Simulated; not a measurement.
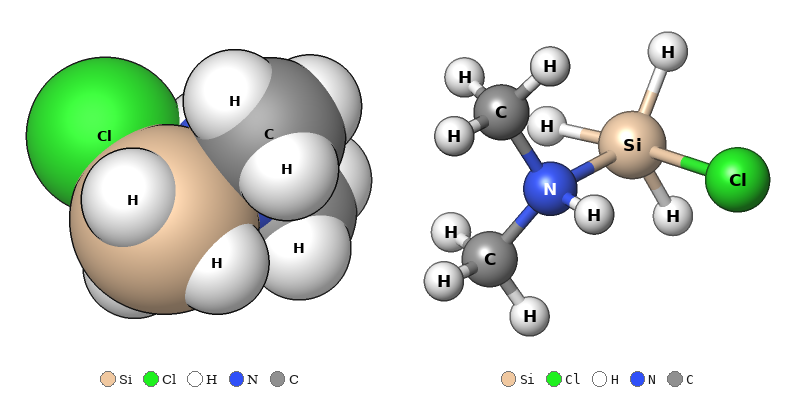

Both panels show the same species.

The computed structure is the end point of a PBE0-D4/def2-TZVP optimisation.

What does the picture show?

The molecule is C2H10ClNSi. Coordination, clear cases only: 1 N tetrahedral; 2 C tetrahedral.

More results for the same structure follow; atom numbers are the same in all pictures, views and colours differ.

**Electronic properties**

Method: RHF-CCSD(T), frozen core/def2-SVP.

Estimate the T1 diagnostic.

0.009.

**Vibrations**

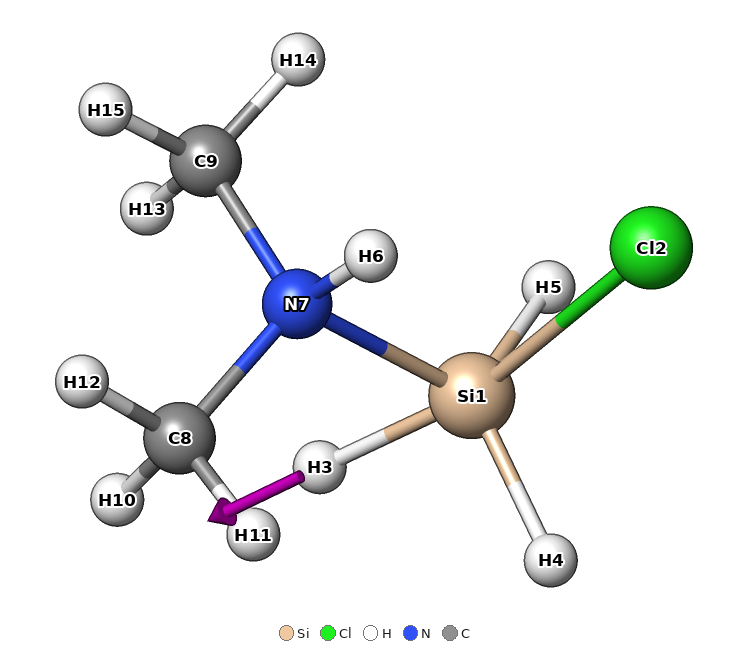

The arrows show one normal mode. Harmonic vibrations computed with RKS PBE0-D4/def2-TZVP at a stationary point of the same level.

What kind of motion is it?

Mostly Si–H stretching.

At what wavenumber does it lie?

1974 cm⁻¹; it is mode 30 of 39 counted from the lowest.

**Charges**

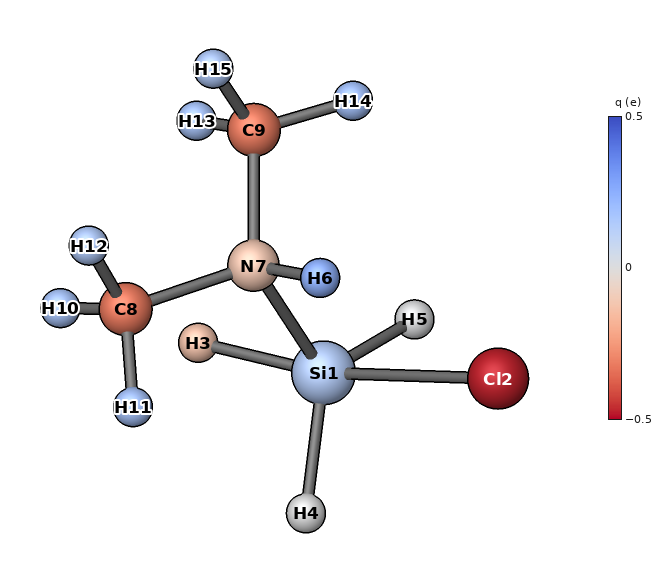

Atoms are coloured by their Mulliken charges. Method: RKS PBE0-D4/def2-TZVP.

Which atom carries the highest charge (most positive or least negative)?

H6 (0.24 e).

And the lowest?

Cl2 (−0.47 e).

Give the Mulliken charges atom by atom.

```
atom  value (e)
 Si1       0.13
 Cl2      −0.47
  H3      −0.12
  H4       0.00
  H5       0.01
  H6       0.24
  N7      −0.11
  C8      −0.32
  C9      −0.31
 H10       0.16
 H11       0.17
 H12       0.14
 H13       0.16
 H14       0.18
 H15       0.14
```

Mulliken values depend strongly on the basis set and can even reverse the polarity of a bond.

Wall time of the runs with 15 atoms in the input: CCSD(T)/def2-SVP, 6.5 s; PBE0-D4/def2-TZVP, 68 s; PBE0-D4/def2-TZVP vibrational analysis, 2.9 min. They ran on 8 threads of Arm Neoverse V1. Launch command: `dft run in.yaml --threads 8 --pin off --events-out ev --progress --plain --max-ram 19148MiB`. Each time covers all that its run computed. The hosts were shared, so the times are rough. The program was a development build.
